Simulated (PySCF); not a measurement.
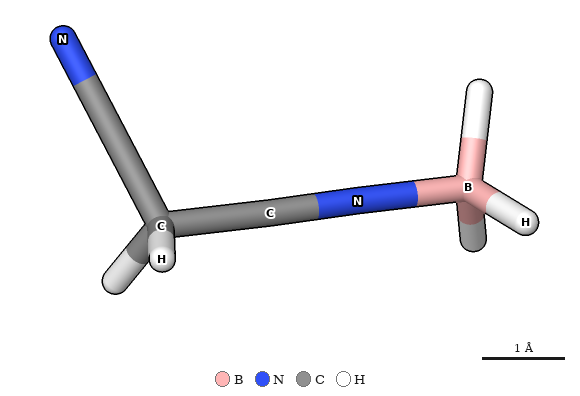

Starting structure of C₃H₅BN₂. A stick model, seen from a free direction.

The start comes from GFN2-xTB.

The calculation used PBE0-D3(BJ)/def2-SVP geometry optimisation, gas phase in PySCF.

```xyz
11

B     2.3160   -0.0228    0.1502
N     0.8712   -0.1542    0.0395
C    -0.2707   -0.2796   -0.0382
C    -1.7044   -0.4048   -0.1409
C    -2.2825    0.8543   -0.5728
N    -2.7373    1.8433   -0.9129
H     2.5801   -0.3142    1.2749
H     2.7724   -0.7785   -0.6496
H     2.5491    1.1176   -0.1014
H    -2.1265   -0.6752    0.8347
H    -1.9620   -1.1830   -0.8695
```

Q: Predict the outcome.

A: After 5 geometry steps the energy has fallen by 2.84 kcal/mol. Largest force component: 1.7 eV/Å at the start, 0.01 eV/Å at the end. The atom that moves furthest after the best rigid fit is N6 (0.19 Å). By element the largest moves are N 0.19 Å, H 0.11 Å, C 0.10 Å, B 0.07 Å. Near-neighbour distances that change, for instance: B1–N2 1.455 → 1.525 Å, B1–H7 1.191 → 1.223 Å, C5–N6 1.140 → 1.155 Å, C3–C4 1.443 → 1.457 Å. Among the angles between lasting bonds that change: C3–C4–C5 110.0° → 113.1°, H10–C4–H11 109.0° → 107.0°. The run took of the order of 16 core-seconds on a shared host.

History of the run:

```tsv
step	E − E(0), kcal/mol	largest force component, eV/Å
0	0.00	1.7051
1	-2.72	0.2275
2	-2.79	0.0986
3	-2.83	0.0768
4	-2.84	0.0235
5	-2.84	0.0103
```

The structure at the end:

```xyz
11

B     2.3859   -0.0455    0.1641
N     0.8689   -0.1436    0.0397
C    -0.2747   -0.2237   -0.0519
C    -1.7214   -0.3630   -0.1554
C    -2.3854    0.8660   -0.5867
N    -2.9281    1.8272   -0.9266
H     2.6402   -0.3537    1.3198
H     2.8342   -0.8337   -0.6562
H     2.6598    1.1182   -0.0913
H    -2.1215   -0.6713    0.8259
H    -1.9524   -1.1742   -0.8673
```

The end point in the same view:

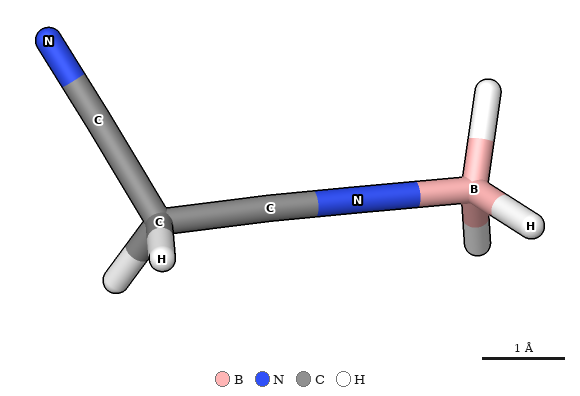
